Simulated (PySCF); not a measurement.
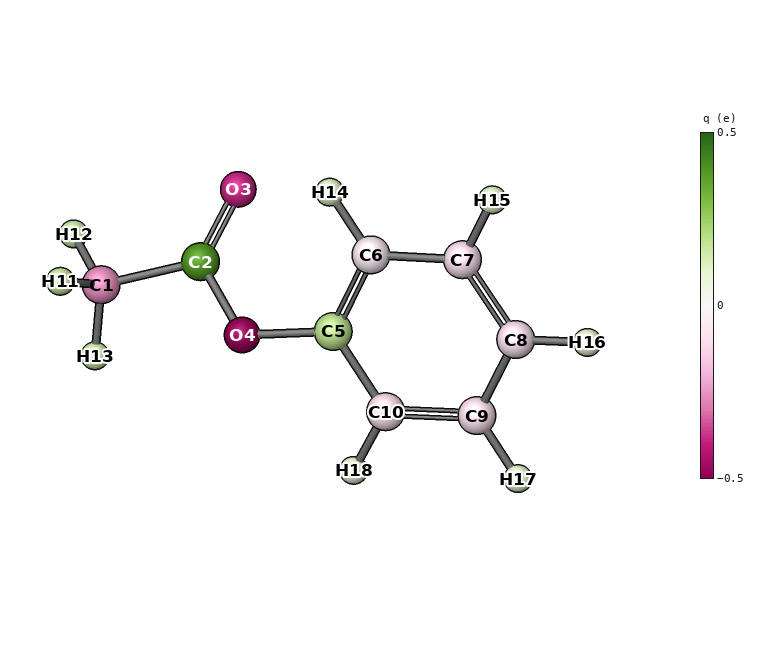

Atoms are coloured by their Mulliken charges. The computed structure is the end point of a PBE0-D3(BJ)/def2-SVP optimisation. No frequency run is at hand to confirm it as a minimum. Properties computed with PBE0/pcSseg-1, gas phase (PySCF 2.14.0).

List the Mulliken charges.

| atom | value (e) |
| --- | --- |
| C1 | −0.26 |
| C2 | 0.38 |
| O3 | −0.39 |
| O4 | −0.48 |
| C5 | 0.18 |
| C6 | −0.04 |
| C7 | −0.09 |
| C8 | −0.08 |
| C9 | −0.09 |
| C10 | −0.09 |
| H11 | 0.15 |
| H12 | 0.15 |
| H13 | 0.15 |
| H14 | 0.12 |
| H15 | 0.10 |
| H16 | 0.10 |
| H17 | 0.10 |
| H18 | 0.10 |

Mulliken values depend strongly on the basis set and can even reverse the polarity of a bond.

Cost: the PBE0/pcSseg-1 NMR shielding run behind this (18 atoms in its input) needed 35 s of wall time on one thread (processor not recorded).
